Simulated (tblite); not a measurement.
## Run report: C₂H₅Si, geometry relaxation (part 1 of 2)

- system: C₂H₅Si, multiplicity 2, SMILES C=[C][SiH3]
- method: GFN2-xTB geometry optimisation, gas phase (tblite 0.8.0)

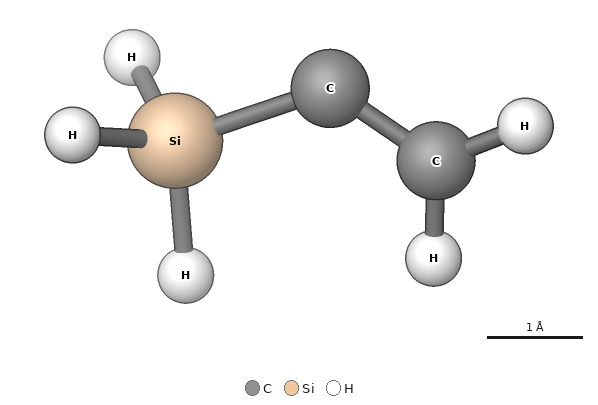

*The input geometry (ball-and-stick view, seen at a tilt).*

Bond lengths as drawn: C–C 1.35 Å, C–H 1.08 to 1.11 Å, C–Si 1.84 Å and H–Si 1.50 to 1.51 Å.

Input file
```
{"job": {"kind": "relax", "xc": "GFN2-xTB", "basis": "xTB"}, "charge": 0, "multiplicity": 2}
C      1.535000    -0.152500    -0.275000
C      0.492900     0.093900     0.547700
Si    -1.272000     0.064000     0.044900
H      1.349800    -0.345900    -1.352200
H      2.560200    -0.136800     0.072300
H     -2.078800    -0.947100     0.806100
H     -1.363500    -0.248600    -1.426000
H     -1.916400     1.412500     0.285300
```

The first line tells a small driver script what to run in tblite; the rest is the geometry in Å.

Run as:
```bash
OMP_NUM_THREADS=1 python <driver script> task.json out
```

Log
```
step      E/eV     max force
  0    -229.10874    3.095
  1    -229.19186    2.380
  2    -229.24695    0.687
  3    -229.26744    0.536
  4    -229.28145    0.352
  5    -229.28735    0.285
  6    -229.29474    0.284
  7    -229.30527    0.579
  8    -229.32217    0.761
  9    -229.33747    0.620
 10    -229.35113    0.343
 11    -229.36438    0.380
 12    -229.37884    0.542
 13    -229.39894    0.701
 14    -229.41538    0.553
 15    -229.42574    0.258
 16    -229.43123    0.320
 17    -229.43584    0.307
 18    -229.44048    0.236
 19    -229.44285    0.089
 20    -229.44319    0.037
 21    -229.44331    0.035
 22    -229.44351    0.048
 23    -229.44372    0.055
 24    -229.44389    0.032
 25    -229.44397    0.030
 26    -229.44404    0.028
 27    -229.44411    0.026
 28    -229.44417    0.020
 29    -229.44419    0.008
```

Trajectory as extended XYZ (Å, eV, eV/Å), 30 frames, from step=0 to step=29
```
8
Properties=species:S:1:pos:R:3:forces:R:3 step=0 energy=-229.10874
C     1.5350   -0.1525   -0.2750   -1.8710   0.5080   1.3410
C     0.4929    0.0939    0.5477    2.2190  -0.6680  -2.0520
Si   -1.2720    0.0640    0.0449   -1.4570   0.3030   0.0390
H     1.3498   -0.3459   -1.3522    0.3910   0.0890   0.7370
H     2.5602   -0.1368    0.0723   -0.1080  -0.0440  -0.1830
H    -2.0788   -0.9471    0.8061    0.4440   0.3430  -0.2840
H    -1.3635   -0.2486   -1.4260   -0.0200   0.0960   0.5220
H    -1.9164    1.4125    0.2853    0.4030  -0.6280  -0.1200
8
Properties=species:S:1:pos:R:3:forces:R:3 step=1 energy=-229.19186
C     1.5083   -0.1452   -0.2558    1.9920  -0.3080  -1.2650
C     0.5246    0.0844    0.5183   -2.1340   0.1700   0.5810
Si   -1.2928    0.0684    0.0455   -0.3000   0.1980   0.1230
H     1.3554   -0.3446   -1.3417    0.3690   0.0630   0.5960
H     2.5586   -0.1374    0.0697   -0.4440  -0.0340  -0.2430
H    -2.0725   -0.9422    0.8020    0.3170   0.1990  -0.1590
H    -1.3638   -0.2472   -1.4185   -0.0770   0.0860   0.4330
H    -1.9107    1.4035    0.2836    0.2780  -0.3740  -0.0660
8
Properties=species:S:1:pos:R:3:forces:R:3 step=2 energy=-229.24695
C     1.5228   -0.1469   -0.2647    0.0940   0.0650   0.0210
C     0.5096    0.0844    0.5189   -0.4590  -0.1510  -0.4880
Si   -1.2992    0.0710    0.0467   -0.2370   0.1130   0.0330
H     1.3599   -0.3438   -1.3342    0.3240   0.0140   0.2990
H     2.5541   -0.1378    0.0670   -0.0590  -0.0230  -0.0980
H    -2.0684   -0.9395    0.7998    0.2370   0.1250  -0.0970
H    -1.3646   -0.2461   -1.4131   -0.0910   0.0760   0.3670
H    -1.9071    1.3985    0.2827    0.1910  -0.2200  -0.0360
8
Properties=species:S:1:pos:R:3:forces:R:3 step=3 energy=-229.26744
C     1.5266   -0.1456   -0.2653   -0.2730   0.1110   0.2490
C     0.4995    0.0807    0.5073   -0.1630  -0.1510  -0.4880
Si   -1.3077    0.0743    0.0478   -0.0530   0.0010  -0.0380
H     1.3678   -0.3432   -1.3252    0.2780  -0.0320   0.0120
H     2.5514   -0.1384    0.0640    0.1210  -0.0040   0.0220
H    -2.0621   -0.9358    0.7969    0.1340   0.0170  -0.0050
H    -1.3665   -0.2443   -1.4040   -0.1210   0.0550   0.2390
H    -1.9018    1.3919    0.2816    0.0780   0.0030   0.0100
8
Properties=species:S:1:pos:R:3:forces:R:3 step=4 energy=-229.28145
C     1.5268   -0.1427   -0.2625   -0.2600   0.0750   0.2250
C     0.4852    0.0750    0.4895    0.0350  -0.0940  -0.2650
Si   -1.3158    0.0769    0.0478    0.0180  -0.0720  -0.0680
H     1.3804   -0.3433   -1.3179    0.2340  -0.0610  -0.1960
H     2.5515   -0.1390    0.0621    0.1380   0.0230   0.1260
H    -2.0541   -0.9326    0.7946    0.0240  -0.1000   0.0950
H    -1.3708   -0.2416   -1.3915   -0.1590   0.0150   0.0280
H    -1.8960    1.3869    0.2809   -0.0290   0.2140   0.0540
8
Properties=species:S:1:pos:R:3:forces:R:3 step=5 energy=-229.28735
C     1.5256   -0.1409   -0.2596   -0.0730   0.0130   0.0490
C     0.4775    0.0716    0.4793    0.0680  -0.0490  -0.0890
Si   -1.3191    0.0770    0.0468   -0.0450  -0.0370  -0.0340
H     1.3897   -0.3444   -1.3176    0.2220  -0.0500  -0.1720
H     2.5531   -0.1388    0.0633    0.0570   0.0370   0.1530
H    -2.0503   -0.9329    0.7952   -0.0100  -0.1290   0.1220
H    -1.3754   -0.2402   -1.3859   -0.1780  -0.0090  -0.0890
H    -1.8939    1.3883    0.2816   -0.0410   0.2240   0.0600
8
Properties=species:S:1:pos:R:3:forces:R:3 step=6 energy=-229.29474
C     1.5246   -0.1389   -0.2567    0.1840  -0.0680  -0.1880
C     0.4687    0.0666    0.4661    0.0650   0.0010   0.0900
Si   -1.3247    0.0767    0.0453   -0.1330   0.0370   0.0280
H     1.4059   -0.3465   -1.3202    0.2040  -0.0240  -0.0810
H     2.5554   -0.1378    0.0679   -0.0680   0.0520   0.1690
H    -2.0458   -0.9360    0.7985   -0.0290  -0.1260   0.1290
H    -1.3848   -0.2389   -1.3813   -0.2000  -0.0300  -0.2000
H    -1.8921    1.3943    0.2836   -0.0250   0.1580   0.0540
8
Properties=species:S:1:pos:R:3:forces:R:3 step=7 energy=-229.30527
C     1.5255   -0.1370   -0.2554    0.3990  -0.1450  -0.3930
C     0.4581    0.0591    0.4474    0.0600   0.0450   0.2100
Si   -1.3355    0.0773    0.0438   -0.1710   0.1070   0.0910
H     1.4338   -0.3502   -1.3256    0.1660   0.0100   0.0320
H     2.5576   -0.1352    0.0782   -0.1940   0.0670   0.1820
H    -2.0398   -0.9429    0.8059   -0.0360  -0.0840   0.1110
H    -1.4028   -0.2375   -1.3787   -0.2260  -0.0420  -0.2740
H    -1.8897    1.4060    0.2875    0.0020   0.0410   0.0410
8
Properties=species:S:1:pos:R:3:forces:R:3 step=8 energy=-229.32217
C     1.5307   -0.1358   -0.2578    0.5100  -0.2100  -0.5250
C     0.4429    0.0456    0.4148    0.0850   0.0830   0.2250
Si   -1.3572    0.0799    0.0424   -0.1030   0.1430   0.1370
H     1.4874   -0.3566   -1.3354    0.0850   0.0570   0.1720
H     2.5588   -0.1291    0.1009   -0.3200   0.0800   0.1910
H    -2.0296   -0.9567    0.8215   -0.0300   0.0270   0.0540
H    -1.4401   -0.2356   -1.3788   -0.2610  -0.0330  -0.2750
H    -1.8856    1.4279    0.2955    0.0360  -0.1460   0.0220
8
Properties=species:S:1:pos:R:3:forces:R:3 step=9 energy=-229.33747
C     1.5391   -0.1372   -0.2652    0.3950  -0.2020  -0.4330
C     0.4326    0.0329    0.3831    0.1080   0.0950   0.1060
Si   -1.3788    0.0839    0.0427    0.0730   0.0890   0.0990
H     1.5419   -0.3622   -1.3438    0.0090   0.0760   0.2090
H     2.5561   -0.1216    0.1274   -0.3460   0.0760   0.1810
H    -2.0202   -0.9700    0.8379   -0.0120   0.1530  -0.0170
H    -1.4820   -0.2341   -1.3831   -0.2780   0.0010  -0.1550
H    -1.8814    1.4479    0.3041    0.0520  -0.2870   0.0100
8
Properties=species:S:1:pos:R:3:forces:R:3 step=10 energy=-229.35113
C     1.5486   -0.1412   -0.2757    0.1530  -0.1270  -0.1670
C     0.4298    0.0244    0.3584    0.0890   0.0880  -0.0400
Si   -1.3926    0.0876    0.0439    0.2460  -0.0160  -0.0020
H     1.5843   -0.3656   -1.3483   -0.0260   0.0510   0.0960
H     2.5487   -0.1143    0.1521   -0.2560   0.0570   0.1600
H    -2.0136   -0.9777    0.8507    0.0070   0.2430  -0.0710
H    -1.5202   -0.2328   -1.3893   -0.2660   0.0420   0.0140
H    -1.8778    1.4591    0.3112    0.0530  -0.3390   0.0100
8
Properties=species:S:1:pos:R:3:forces:R:3 step=11 energy=-229.36438
C     1.5587   -0.1472   -0.2873   -0.1360  -0.0140   0.1600
C     0.4312    0.0193    0.3371    0.0710   0.0670  -0.1670
Si   -1.3984    0.0900    0.0446    0.3360  -0.1260  -0.1250
H     1.6188   -0.3673   -1.3509   -0.0210   0.0000  -0.0970
H     2.5372   -0.1068    0.1768   -0.0850   0.0300   0.1400
H    -2.0083   -0.9789    0.8601    0.0220   0.2810  -0.0940
H    -1.5582   -0.2309   -1.3948   -0.2310   0.0740   0.1640
H    -1.8739    1.4615    0.3176    0.0440  -0.3110   0.0200
8
Properties=species:S:1:pos:R:3:forces:R:3 step=12 energy=-229.37884
C     1.5698   -0.1544   -0.2987   -0.3640   0.0900   0.3910
C     0.4317    0.0144    0.3092    0.0930   0.0370  -0.2590
Si   -1.4006    0.0908    0.0430    0.3260  -0.2110  -0.2320
H     1.6604   -0.3697   -1.3557   -0.0040  -0.0380  -0.2020
H     2.5222   -0.0976    0.2081    0.0730  -0.0020   0.1030
H    -2.0010   -0.9753    0.8695    0.0280   0.2750  -0.0940
H    -1.6072   -0.2272   -1.3976   -0.1810   0.0890   0.2580
H    -1.8681    1.4586    0.3254    0.0290  -0.2400   0.0350
8
Properties=species:S:1:pos:R:3:forces:R:3 step=13 energy=-229.39894
C     1.5857   -0.1644   -0.3129   -0.4490   0.1850   0.5060
C     0.4284    0.0062    0.2580    0.1650  -0.0070  -0.3340
Si   -1.4030    0.0893    0.0363    0.2180  -0.2660  -0.3340
H     1.7323   -0.3744   -1.3653    0.0020  -0.0440  -0.1150
H     2.4991   -0.0827    0.2606    0.1430  -0.0520  -0.0190
H    -1.9871   -0.9653    0.8835    0.0170   0.2160  -0.0670
H    -1.6914   -0.2195   -1.3961   -0.1050   0.0870   0.3090
H    -1.8570    1.4505    0.3390    0.0090  -0.1190   0.0550
8
Properties=species:S:1:pos:R:3:forces:R:3 step=14 energy=-229.41538
C     1.5977   -0.1706   -0.3201   -0.3350   0.2040   0.3900
C     0.4241    0.0000    0.2102    0.1920  -0.0340  -0.3030
Si   -1.4020    0.0841    0.0249    0.0720  -0.2130  -0.3280
H     1.7924   -0.3782   -1.3704   -0.0120  -0.0250   0.0640
H     2.4789   -0.0716    0.3025    0.1690  -0.0840  -0.1090
H    -1.9740   -0.9502    0.8923   -0.0150   0.0870   0.0020
H    -1.7641   -0.2108   -1.3871   -0.0620   0.0500   0.2140
H    -1.8458    1.4369    0.3508   -0.0080   0.0140   0.0700
8
Properties=species:S:1:pos:R:3:forces:R:3 step=15 energy=-229.42574
C     1.6035   -0.1707   -0.3199   -0.1400   0.1490   0.1580
C     0.4191   -0.0041    0.1765    0.1400  -0.0270  -0.1950
Si   -1.4020    0.0780    0.0122   -0.0100  -0.0820  -0.1670
H     1.8280   -0.3804   -1.3686   -0.0350  -0.0030   0.1760
H     2.4690   -0.0671    0.3231    0.1880  -0.0780  -0.0960
H    -1.9651   -0.9385    0.8964   -0.0460  -0.0220   0.0600
H    -1.8074   -0.2044   -1.3752   -0.0880  -0.0060  -0.0020
H    -1.8380    1.4268    0.3586   -0.0090   0.0680   0.0660
8
Properties=species:S:1:pos:R:3:forces:R:3 step=16 energy=-229.43123
C     1.6102   -0.1690   -0.3209    0.0350   0.0940   0.0440
C     0.4114   -0.0117    0.1383    0.1640  -0.0190  -0.1610
Si   -1.4090    0.0741    0.0010   -0.0230   0.0150  -0.0030
H     1.8713   -0.3837   -1.3658   -0.0910   0.0330   0.3050
H     2.4639   -0.0628    0.3447    0.0660  -0.0740  -0.1490
H    -1.9557   -0.9341    0.9053   -0.0470  -0.0360   0.0490
H    -1.8543   -0.1992   -1.3673   -0.1120  -0.0360  -0.1240
H    -1.8305    1.4260    0.3680    0.0080   0.0230   0.0400
8
Properties=species:S:1:pos:R:3:forces:R:3 step=17 energy=-229.43584
C     1.6142   -0.1642   -0.3179    0.2260   0.0130  -0.0810
C     0.4092   -0.0150    0.1129   -0.0850   0.0250  -0.0060
Si   -1.4109    0.0699   -0.0089   -0.0070   0.1020   0.1610
H     1.8893   -0.3844   -1.3543   -0.0600   0.0200   0.1650
H     2.4635   -0.0637    0.3498    0.0970  -0.0350  -0.0450
H    -1.9515   -0.9283    0.9090   -0.0430  -0.0660   0.0490
H    -1.8814   -0.1962   -1.3613   -0.1470  -0.0680  -0.2610
H    -1.8254    1.4216    0.3740    0.0190   0.0100   0.0180
```

The GFN2-xTB geometry optimisation behind this (8 atoms in its input) took 0.1 s (wall time) on one thread of Arm Neoverse V1. The host was shared with other jobs.
